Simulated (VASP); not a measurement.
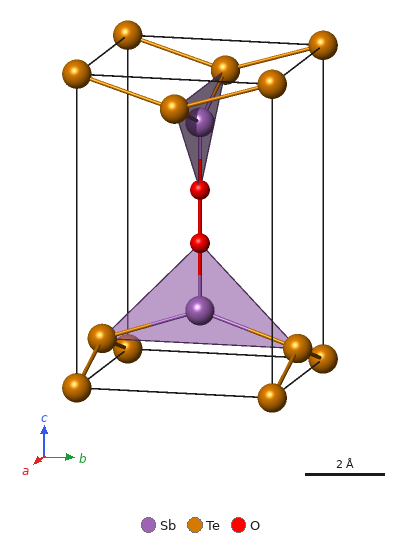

*The structure as given in the input (polyhedral view of the cell of the calculation, seen slightly off an axis; polyhedra are completed across the faces of the cell).*

**Geometry relaxation, with input and output: Sb2Te3O2 (part 1 of 5)**

The run: geometry relaxation of Sb2Te3O2 (P-4m2, 7 atoms in the cell). Method and program: Kohn-Sham DFT of a periodic cell, PBE, VASP PAW PBE potentials, recommended, no spin polarisation (VASP 6.6.1).

The structure was built on a prototype by a generator; it need not be a known phase. The run did not end well.

INCAR
```
PREC     = Normal         # precision mode
ENCUT    = 520            # plane-wave cutoff, eV
EDIFF    = 1E-4           # SCF threshold, eV
ISMEAR   = 0              # smearing method
SIGMA    = 0.15           # smearing width, eV
LREAL    = F              # projectors in reciprocal space
LASPH    = T              # aspherical terms in the spheres
NELM     = 60             # most SCF steps
ALGO     = Fast           # electronic algorithm
ISIF     = 3              # what is computed and relaxed
LWAVE    = F              # write WAVECAR
LCHARG   = F              # write CHGCAR
GGA      = PE             # functional
IBRION   = 2              # ionic algorithm
NSW      = 24             # ionic steps
EDIFFG   = -0.08          # ionic threshold
```

KPOINTS
```
regular mesh
0
Gamma
  3 3 2
```

POSCAR
```
Sb2Te3O2
1.0
    5.1561877100      0.0000000000      0.0000000000
    0.0000000000      5.1561877100      0.0000000000
    0.0000000000      0.0000000000      8.1744953300
Sb Te O
2 3 2
Direct
    0.5000000000      0.5000000000      0.1998997400
    0.5000000000      0.5000000000      0.8001002600
    0.0000000000      0.5000000000      0.9045752700
    0.5000000000      0.0000000000      0.0954247300
    0.0000000000      0.0000000000      0.0000000000
    0.5000000000      0.5000000000      0.4149771900
    0.5000000000      0.5000000000      0.5850228100
```

Run as:
```bash
cat potpaw_PBE.64/Sb/POTCAR potpaw_PBE.64/Te/POTCAR potpaw_PBE.64/O/POTCAR > POTCAR
mpirun -np 1 vasp_std > vasp.out
```

OSZICAR
```
N       E                     dE             d eps       ncg     rms          rms(c)
DAV:   1     0.308467556066E+03    0.30847E+03   -0.15573E+04   288   0.135E+03
DAV:   2     0.174897622976E+02   -0.29098E+03   -0.28692E+03   376   0.256E+02
DAV:   3    -0.222330787363E+02   -0.39723E+02   -0.39309E+02   376   0.102E+02
DAV:   4    -0.236279464778E+02   -0.13949E+01   -0.13842E+01   360   0.208E+01
DAV:   5    -0.236787110640E+02   -0.50765E-01   -0.50687E-01   448   0.376E+00    0.256E+01
RMM:   6    -0.215097378620E+02    0.21690E+01   -0.15537E+01   295   0.187E+01    0.166E+01
RMM:   7    -0.209786882736E+02    0.53105E+00   -0.22177E+00   288   0.818E+00    0.908E+00
RMM:   8    -0.209005990535E+02    0.78089E-01   -0.62783E-01   296   0.471E+00    0.908E-01
RMM:   9    -0.209005394013E+02    0.59652E-04   -0.18098E-01   335   0.190E+00    0.540E-01
RMM:  10    -0.208991578001E+02    0.13816E-02   -0.18493E-02   302   0.805E-01    0.191E-01
RMM:  11    -0.208992416317E+02   -0.83832E-04   -0.77787E-03   324   0.377E-01    0.101E-01
RMM:  12    -0.208992918261E+02   -0.50194E-04   -0.18129E-03   289   0.216E-01    0.580E-02
RMM:  13    -0.208992301071E+02    0.61719E-04   -0.52420E-04   224   0.117E-01
   1 F= -.20899230E+02 E0= -.20871079E+02  d E =-.208992E+02
       N       E                     dE             d eps       ncg     rms          rms(c)
DAV:   1    -0.624495072499E+02   -0.41550E+02   -0.14549E+03   296   0.203E+02    0.375E+01
RMM:   2    -0.400301164544E+02    0.22419E+02   -0.80955E+01   290   0.520E+01    0.218E+01
RMM:   3    -0.315414046423E+02    0.84887E+01   -0.15712E+01   291   0.223E+01    0.208E+01
RMM:   4    -0.288399220373E+02    0.27015E+01   -0.18524E+01   309   0.208E+01    0.132E+01
RMM:   5    -0.241726044118E+02    0.46673E+01   -0.37514E+00   290   0.981E+00    0.752E+00
RMM:   6    -0.250478601272E+02   -0.87526E+00   -0.13371E+00   322   0.516E+00    0.115E+01
RMM:   7    -0.239574305558E+02    0.10904E+01   -0.56643E-01   299   0.369E+00    0.546E+00
RMM:   8    -0.243354302692E+02   -0.37800E+00   -0.22000E-01   308   0.220E+00    0.913E+00
RMM:   9    -0.238245817835E+02    0.51085E+00   -0.89405E-02   306   0.158E+00    0.193E+00
RMM:  10    -0.238753354504E+02   -0.50754E-01   -0.64051E-02   344   0.852E-01    0.139E+00
RMM:  11    -0.239765232457E+02   -0.10119E+00   -0.34862E-02   313   0.880E-01    0.452E+00
RMM:  12    -0.238795884243E+02    0.96935E-01   -0.24832E-02   322   0.743E-01    0.103E+00
RMM:  13    -0.238969388862E+02   -0.17350E-01   -0.65824E-03   327   0.466E-01    0.311E-01
RMM:  14    -0.238970502186E+02   -0.11133E-03   -0.18748E-03   296   0.155E-01    0.751E-02
RMM:  15    -0.238973463574E+02   -0.29614E-03   -0.32542E-04   200   0.728E-02    0.117E-01
RMM:  16    -0.238972898546E+02    0.56503E-04   -0.13501E-04   168   0.430E-02
   2 F= -.23897290E+02 E0= -.23846496E+02  d E =-.299806E+01
       N       E                     dE             d eps       ncg     rms          rms(c)
DAV:   1    -0.415980599074E+02   -0.17701E+02   -0.56600E+02   288   0.136E+02    0.339E+01
RMM:   2    -0.360321381056E+02    0.55659E+01   -0.90352E+01   297   0.448E+01    0.113E+01
RMM:   3    -0.285943607216E+02    0.74378E+01   -0.75476E+00   289   0.171E+01    0.728E+00
RMM:   4    -0.340851736140E+02   -0.54908E+01   -0.18389E+01   330   0.162E+01    0.197E+01
RMM:   5    -0.258075094705E+02    0.82777E+01   -0.14308E+01   316   0.169E+01    0.502E+00
RMM:   6    -0.267692174097E+02   -0.96171E+00   -0.24237E+00   315   0.776E+00    0.775E+00
RMM:   7    -0.255037661513E+02    0.12655E+01   -0.20537E+00   315   0.651E+00    0.480E+00
RMM:   8    -0.253504597073E+02    0.15331E+00   -0.20572E-01   299   0.234E+00    0.913E-01
RMM:   9    -0.254259502009E+02   -0.75490E-01   -0.11932E-01   310   0.119E+00    0.343E+00
RMM:  10    -0.253193212842E+02    0.10663E+00   -0.99914E-02   300   0.146E+00    0.402E-01
RMM:  11    -0.253379566434E+02   -0.18635E-01   -0.56325E-02   314   0.109E+00    0.838E-01
RMM:  12    -0.253330938407E+02    0.48628E-02   -0.54748E-03   292   0.414E-01    0.464E-01
RMM:  13    -0.253392301576E+02   -0.61363E-02   -0.14817E-02   333   0.510E-01    0.798E-01
RMM:  14    -0.253327004807E+02    0.65297E-02   -0.47105E-03   272   0.318E-01    0.599E-02
RMM:  15    -0.253332567017E+02   -0.55622E-03   -0.90714E-04   250   0.136E-01    0.239E-02
RMM:  16    -0.253333406339E+02   -0.83932E-04   -0.18626E-04   177   0.607E-02
   3 F= -.25333341E+02 E0= -.25307969E+02  d E =-.443411E+01
       N       E                     dE             d eps       ncg     rms          rms(c)
DAV:   1    -0.255301173678E+02   -0.19686E+00   -0.55703E+00   304   0.135E+01    0.414E+00
RMM:   2    -0.266648316728E+02   -0.11347E+01   -0.12264E+00   295   0.515E+00    0.112E+01
RMM:   3    -0.253178804189E+02    0.13470E+01   -0.53771E-01   288   0.346E+00    0.122E+00
RMM:   4    -0.253480256514E+02   -0.30145E-01   -0.57668E-02   293   0.124E+00    0.508E-01
RMM:   5    -0.253450784070E+02    0.29472E-02   -0.22125E-02   297   0.676E-01    0.307E-01
RMM:   6    -0.253457626566E+02   -0.68425E-03   -0.41922E-03   327   0.268E-01    0.250E-01
RMM:   7    -0.253450578147E+02    0.70484E-03   -0.15412E-03   280   0.203E-01    0.766E-02
RMM:   8    -0.253450408731E+02    0.16942E-04   -0.94451E-04   276   0.141E-01
   4 F= -.25345041E+02 E0= -.25318679E+02  d E =-.444581E+01
       N       E                     dE             d eps       ncg     rms          rms(c)
DAV:   1    -0.253552840138E+02   -0.10226E-01   -0.28574E-01   336   0.303E+00    0.976E-01
RMM:   2    -0.254090906777E+02   -0.53807E-01   -0.97926E-02   294   0.139E+00    0.224E+00
RMM:   3    -0.253431608515E+02    0.65930E-01   -0.29855E-02   288   0.810E-01    0.202E-01
RMM:   4    -0.253459559478E+02   -0.27951E-02   -0.39981E-03   296   0.301E-01    0.141E-01
RMM:   5    -0.253457131413E+02    0.24281E-03   -0.11603E-03   297   0.160E-01    0.679E-02
RMM:   6    -0.253457445075E+02   -0.31366E-04   -0.17881E-04   174   0.614E-02
   5 F= -.25345745E+02 E0= -.25319682E+02  d E =-.444651E+01
       N       E                     dE             d eps       ncg     rms          rms(c)
DAV:   1    -0.253522268514E+02   -0.65137E-02   -0.21872E-01   320   0.268E+00    0.840E-01
RMM:   2    -0.253887781892E+02   -0.36551E-01   -0.69429E-02   290   0.119E+00    0.186E+00
RMM:   3    -0.253432542676E+02    0.45524E-01   -0.20958E-02   288   0.681E-01    0.184E-01
RMM:   4    -0.253448823605E+02   -0.16281E-02   -0.27905E-03   289   0.252E-01    0.114E-01
RMM:   5    -0.253446825929E+02    0.19977E-03   -0.93652E-04   298   0.140E-01    0.606E-02
RMM:   6    -0.253447210099E+02   -0.38417E-04   -0.12931E-04   173   0.539E-02
   6 F= -.25344721E+02 E0= -.25318905E+02  d E =-.444549E+01
       N       E                     dE             d eps       ncg     rms          rms(c)
DAV:   1    -0.266521600940E+02   -0.13075E+01   -0.66778E+01   296   0.461E+01    0.702E+00
RMM:   2    -0.276979749655E+02   -0.10458E+01   -0.52985E+00   296   0.101E+01    0.137E+01
RMM:   3    -0.256891263164E+02    0.20088E+01   -0.19639E+00   288   0.701E+00    0.240E+00
RMM:   4    -0.255805819342E+02    0.10854E+00   -0.16725E-01   289   0.250E+00    0.551E-01
RMM:   5    -0.255808166247E+02   -0.23469E-03   -0.10286E-01   305   0.142E+00    0.498E-01
RMM:   6    -0.255826016469E+02   -0.17850E-02   -0.22503E-02   320   0.678E-01    0.361E-01
RMM:   7    -0.255828104761E+02   -0.20883E-03   -0.69014E-03   339   0.336E-01    0.130E-01
RMM:   8    -0.255836758238E+02   -0.86535E-03   -0.19071E-03   299   0.174E-01    0.414E-02
RMM:   9    -0.255839137680E+02   -0.23794E-03   -0.82169E-04   223   0.920E-02    0.276E-02
RMM:  10    -0.255841699279E+02   -0.25616E-03   -0.17483E-04   179   0.586E-02    0.919E-03
RMM:  11    -0.255842075075E+02   -0.37580E-04   -0.76830E-05   157   0.338E-02
   7 F= -.25584208E+02 E0= -.25558600E+02  d E =-.239486E+00
       N       E                     dE             d eps       ncg     rms          rms(c)
DAV:   1    -0.256945314441E+02   -0.11036E+00   -0.51455E+00   296   0.131E+01    0.240E+00
RMM:   2    -0.260066948228E+02   -0.31216E+00   -0.84157E-01   297   0.375E+00    0.623E+00
RMM:   3    -0.255908610379E+02    0.41583E+00   -0.29959E-01   288   0.258E+00    0.458E-01
RMM:   4    -0.256029861128E+02   -0.12125E-01   -0.35751E-02   296   0.107E+00    0.170E-01
RMM:   5    -0.256035911820E+02   -0.60507E-03   -0.10320E-02   311   0.469E-01    0.743E-02
RMM:   6    -0.256038402648E+02   -0.24908E-03   -0.17366E-03   279   0.186E-01    0.501E-02
RMM:   7    -0.256039289316E+02   -0.88667E-04   -0.39311E-04   203   0.886E-02
   8 F= -.25603929E+02 E0= -.25577314E+02  d E =-.259208E+00
       N       E                     dE             d eps       ncg     rms          rms(c)
DAV:   1    -0.261249657188E+02   -0.52113E+00   -0.19567E+01   288   0.261E+01    0.277E+00
RMM:   2    -0.260888789216E+02    0.36087E-01   -0.11603E+00   302   0.508E+00    0.458E+00
RMM:   3    -0.258705375265E+02    0.21834E+00   -0.31066E-01   288   0.296E+00    0.117E+00
RMM:   4    -0.258239327953E+02    0.46605E-01   -0.17119E-01   294   0.216E+00    0.394E-01
RMM:   5    -0.258273513739E+02   -0.34186E-02   -0.35846E-02   329   0.846E-01    0.348E-01
RMM:   6    -0.258296573330E+02   -0.23060E-02   -0.65590E-03   302   0.398E-01    0.900E-02
RMM:   7    -0.258305993591E+02   -0.94203E-03   -0.26875E-03   322   0.223E-01    0.332E-02
RMM:   8    -0.258315184015E+02   -0.91904E-03   -0.10815E-03   255   0.142E-01    0.372E-02
RMM:   9    -0.258317600382E+02   -0.24164E-03   -0.44018E-04   197   0.726E-02    0.136E-02
RMM:  10    -0.258318743373E+02   -0.11430E-03   -0.16144E-04   171   0.474E-02    0.594E-03
RMM:  11    -0.258318844602E+02   -0.10123E-04   -0.99216E-05   159   0.336E-02
   9 F= -.25831884E+02 E0= -.25806661E+02  d E =-.227956E+00
       N       E                     dE             d eps       ncg     rms          rms(c)
DAV:   1    -0.262198987225E+02   -0.38802E+00   -0.20277E+01   288   0.274E+01    0.288E+00
RMM:   2    -0.260672518319E+02    0.15265E+00   -0.98668E-01   301   0.516E+00    0.302E+00
RMM:   3    -0.259700387877E+02    0.97213E-01   -0.22203E-01   290   0.267E+00    0.115E+00
RMM:   4    -0.259263381648E+02    0.43701E-01   -0.14747E-01   299   0.190E+00    0.388E-01
RMM:   5    -0.259292686935E+02   -0.29305E-02   -0.34590E-02   340   0.785E-01    0.326E-01
RMM:   6    -0.259311268218E+02   -0.18581E-02   -0.63606E-03   304   0.387E-01    0.707E-02
RMM:   7    -0.259318661018E+02   -0.73928E-03   -0.29165E-03   333   0.213E-01    0.381E-02
RMM:   8    -0.259327665474E+02   -0.90045E-03   -0.88981E-04   243   0.134E-01    0.305E-02
RMM:   9    -0.259328810298E+02   -0.11448E-03   -0.46910E-04   182   0.661E-02    0.963E-03
RMM:  10    -0.259329361993E+02   -0.55169E-04   -0.15175E-04   169   0.454E-02
  10 F= -.25932936E+02 E0= -.25911221E+02  d E =-.329007E+00
       N       E                     dE             d eps       ncg     rms          rms(c)
DAV:   1    -0.260316624320E+02   -0.98781E-01   -0.38399E+01   288   0.403E+01    0.266E+00
RMM:   2    -0.260111773607E+02    0.20485E-01   -0.10495E+00   302   0.649E+00    0.174E+00
RMM:   3    -0.259903343859E+02    0.20843E-01   -0.26318E-01   302   0.290E+00    0.676E-01
RMM:   4    -0.259778490203E+02    0.12485E-01   -0.80627E-02   322   0.143E+00    0.321E-01
RMM:   5    -0.259793997800E+02   -0.15508E-02   -0.17870E-02   358   0.626E-01    0.234E-01
RMM:   6    -0.259805551501E+02   -0.11554E-02   -0.34571E-03   308   0.328E-01    0.465E-02
RMM:   7    -0.259809056822E+02   -0.35053E-03   -0.13135E-03   295   0.173E-01    0.335E-02
RMM:   8    -0.259812784128E+02   -0.37273E-03   -0.46596E-04   202   0.107E-01    0.239E-02
RMM:   9    -0.259812834169E+02   -0.50040E-05   -0.19312E-04   174   0.558E-02
  11 F= -.25981283E+02 E0= -.25960400E+02  d E =-.483472E-01
       N       E                     dE             d eps       ncg     rms          rms(c)
DAV:   1    -0.260012409960E+02   -0.19963E-01   -0.36675E+00   320   0.129E+01    0.838E-01
RMM:   2    -0.260026637212E+02   -0.14227E-02   -0.14653E-01   304   0.219E+00    0.691E-01
RMM:   3    -0.259987465828E+02    0.39171E-02   -0.24186E-02   302   0.941E-01    0.308E-01
RMM:   4    -0.259971645815E+02    0.15820E-02   -0.91303E-03   306   0.548E-01    0.844E-02
RMM:   5    -0.259972031709E+02   -0.38589E-04   -0.22406E-03   344   0.218E-01    0.677E-02
RMM:   6    -0.259971643864E+02    0.38785E-04   -0.33396E-04   194   0.101E-01
  12 F= -.25997164E+02 E0= -.25976259E+02  d E =-.642282E-01
       N       E                     dE             d eps       ncg     rms          rms(c)
DAV:   1    -0.261086408749E+02   -0.11144E+00   -0.16055E+01   288   0.274E+01    0.110E+00
RMM:   2    -0.261405423890E+02   -0.31902E-01   -0.47205E-01   312   0.408E+00    0.521E-01
RMM:   3    -0.261429164306E+02   -0.23740E-02   -0.77693E-02   321   0.145E+00    0.253E-01
RMM:   4    -0.261441089721E+02   -0.11925E-02   -0.21946E-02   337   0.661E-01    0.138E-01
RMM:   5    -0.261444158126E+02   -0.30684E-03   -0.51902E-03   341   0.331E-01    0.795E-02
RMM:   6    -0.261445943164E+02   -0.17850E-03   -0.25796E-03   283   0.177E-01    0.212E-02
RMM:   7    -0.261446781222E+02   -0.83806E-04   -0.10090E-03   192   0.909E-02    0.112E-02
RMM:   8    -0.261447406083E+02   -0.62486E-04   -0.69124E-04   173   0.526E-02
  13 F= -.26144741E+02 E0= -.26121141E+02  d E =-.147576E+00
       N       E                     dE             d eps       ncg     rms          rms(c)
DAV:   1    -0.261796076756E+02   -0.34930E-01   -0.43663E+01   288   0.458E+01    0.183E+00
RMM:   2    -0.262699917435E+02   -0.90384E-01   -0.12870E+00   316   0.661E+00    0.827E-01
RMM:   3    -0.262808802718E+02   -0.10889E-01   -0.24971E-01   330   0.239E+00    0.400E-01
RMM:   4    -0.262875662590E+02   -0.66860E-02   -0.92623E-02   346   0.107E+00    0.208E-01
RMM:   5    -0.262910688842E+02   -0.35026E-02   -0.39323E-02   347   0.570E-01    0.138E-01
RMM:   6    -0.262943337734E+02   -0.32649E-02   -0.33685E-02   337   0.327E-01    0.625E-02
RMM:   7    -0.262970560839E+02   -0.27223E-02   -0.27816E-02   262   0.191E-01    0.476E-02
RMM:   8    -0.262994322480E+02   -0.23762E-02   -0.24109E-02   233   0.140E-01    0.236E-02
RMM:   9    -0.263020240345E+02   -0.25918E-02   -0.25246E-02   175   0.921E-02    0.469E-02
RMM:  10    -0.263039719501E+02   -0.19479E-02   -0.19508E-02   169   0.757E-02    0.607E-02
RMM:  11    -0.263063872608E+02   -0.24153E-02   -0.23302E-02   163   0.632E-02    0.116E-01
RMM:  12    -0.263076494515E+02   -0.12622E-02   -0.14573E-02   180   0.782E-02    0.966E-02
RMM:  13    -0.263093208209E+02   -0.16714E-02   -0.17565E-02   164   0.690E-02    0.106E-01
RMM:  14    -0.263103499469E+02   -0.10291E-02   -0.10300E-02   130   0.509E-02    0.135E-01
RMM:  15    -0.263116702898E+02   -0.13203E-02   -0.13460E-02    94   0.418E-02    0.165E-01
RMM:  16    -0.263123786410E+02   -0.70835E-03   -0.75867E-03    97   0.398E-02    0.183E-01
RMM:  17    -0.263133040187E+02   -0.92538E-03   -0.97030E-03    82   0.362E-02    0.206E-01
RMM:  18    -0.263138168982E+02   -0.51288E-03   -0.56223E-03    91   0.345E-02    0.220E-01
RMM:  19    -0.263144582235E+02   -0.64133E-03   -0.68142E-03    70   0.309E-02    0.240E-01
RMM:  20    -0.263147969298E+02   -0.33871E-03   -0.41159E-03    94   0.310E-02    0.249E-01
RMM:  21    -0.263152142365E+02   -0.41731E-03   -0.46255E-03    74   0.288E-02    0.262E-01
RMM:  22    -0.263154805306E+02   -0.26629E-03   -0.30048E-03    66   0.262E-02    0.273E-01
RMM:  23    -0.263157207785E+02   -0.24025E-03   -0.31355E-03    92   0.273E-02    0.280E-01
RMM:  24    -0.263158907993E+02   -0.17002E-03   -0.21449E-03    70   0.248E-02    0.287E-01
RMM:  25    -0.263160966085E+02   -0.20581E-03   -0.21956E-03    51   0.231E-02    0.297E-01
RMM:  26    -0.263162207828E+02   -0.12417E-03   -0.15652E-03    51   0.225E-02    0.303E-01
RMM:  27    -0.263163874689E+02   -0.16669E-03   -0.16202E-03    42   0.213E-02    0.312E-01
RMM:  28    -0.263165319751E+02   -0.14451E-03   -0.11888E-03    35   0.199E-02    0.322E-01
RMM:  29    -0.263165573498E+02   -0.25375E-04   -0.12082E-03    76   0.221E-02    0.320E-01
RMM:  30    -0.263165543812E+02    0.29686E-05   -0.86763E-04    95   0.236E-02
  14 F= -.26316554E+02 E0= -.26288676E+02  d E =-.319390E+00
       N       E                     dE             d eps       ncg     rms          rms(c)
DAV:   1    -0.264096104170E+02   -0.93053E-01   -0.17494E+02   304   0.924E+01    0.499E+00
RMM:   2    -0.268095402810E+02   -0.39993E+00   -0.53249E+00   292   0.137E+01    0.160E+00
RMM:   3    -0.269057529617E+02   -0.96213E-01   -0.14667E+00   327   0.515E+00    0.104E+00
RMM:   4    -0.269251949326E+02   -0.19442E-01   -0.37128E-01   326   0.243E+00    0.695E-01
RMM:   5    -0.269417501164E+02   -0.16555E-01   -0.24662E-01   320   0.117E+00    0.319E-01
RMM:   6    -0.269452409017E+02   -0.34908E-02   -0.42482E-02   368   0.562E-01    0.150E-01
RMM:   7    -0.269489145461E+02   -0.36736E-02   -0.38991E-02   310   0.278E-01    0.476E-02
RMM:   8    -0.269492230993E+02   -0.30855E-03   -0.45470E-03   250   0.142E-01    0.395E-02
RMM:   9    -0.269495886921E+02   -0.36559E-03   -0.40066E-03   177   0.772E-02    0.246E-02
RMM:  10    -0.269496151368E+02   -0.26445E-04   -0.61376E-04   168   0.495E-02
  15 F= -.26949615E+02 E0= -.26945541E+02  d E =-.952451E+00
       N       E                     dE             d eps       ncg     rms          rms(c)
DAV:   1    -0.225694221122E+02    0.43802E+01   -0.69032E+02   304   0.183E+02    0.162E+01
RMM:   2    -0.241538291392E+02   -0.15844E+01   -0.29875E+01   296   0.335E+01    0.544E+00
RMM:   3    -0.240469561958E+02    0.10687E+00   -0.49126E+00   309   0.117E+01    0.346E+00
RMM:   4    -0.238733225588E+02    0.17363E+00   -0.13259E+00   295   0.693E+00    0.145E+00
RMM:   5    -0.238375998530E+02    0.35723E-01   -0.29421E-01   320   0.257E+00    0.108E+00
RMM:   6    -0.238202916616E+02    0.17308E-01   -0.15403E-01   315   0.154E+00    0.555E-01
RMM:   7    -0.238174232072E+02    0.28685E-02   -0.87744E-02   296   0.151E+00    0.431E-01
RMM:   8    -0.238170580338E+02    0.36517E-03   -0.13896E-02   321   0.575E-01    0.130E-01
RMM:   9    -0.238189897194E+02   -0.19317E-02   -0.11553E-02   321   0.477E-01    0.196E-01
RMM:  10    -0.238185747335E+02    0.41499E-03   -0.28396E-03   275   0.279E-01    0.483E-02
```

The PBE cell relaxation behind this (7 atoms in its input) lasted 8 min of wall time on one MPI rank of Intel Xeon Platinum 8259CL (Skylake/Cascade Lake). The host was shared with other jobs.
